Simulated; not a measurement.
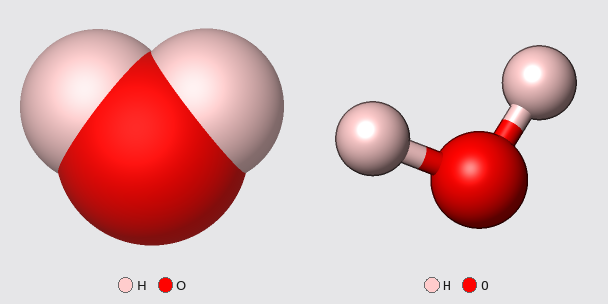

Two views of one molecule.

The computed structure is the end point of a PBE0-D4/def2-TZVP optimisation.

Question: Give the formula.

Answer: H₂O, 3 atoms: 2 hydrogen and 1 oxygen.

Question: Count the bonded pairs by element.

Answer: 2 O–H. Sticks follow a distance rule.

Question: Give the symmetry (Schoenflies symbol).

Answer: C2v.

Timing: the PBE0-D4/def2-TZVP relaxation behind this (3 atoms in its input) took 0.5 s (wall time) on 8 threads of Arm Neoverse V1. The host was shared with other jobs. The program was a development build.
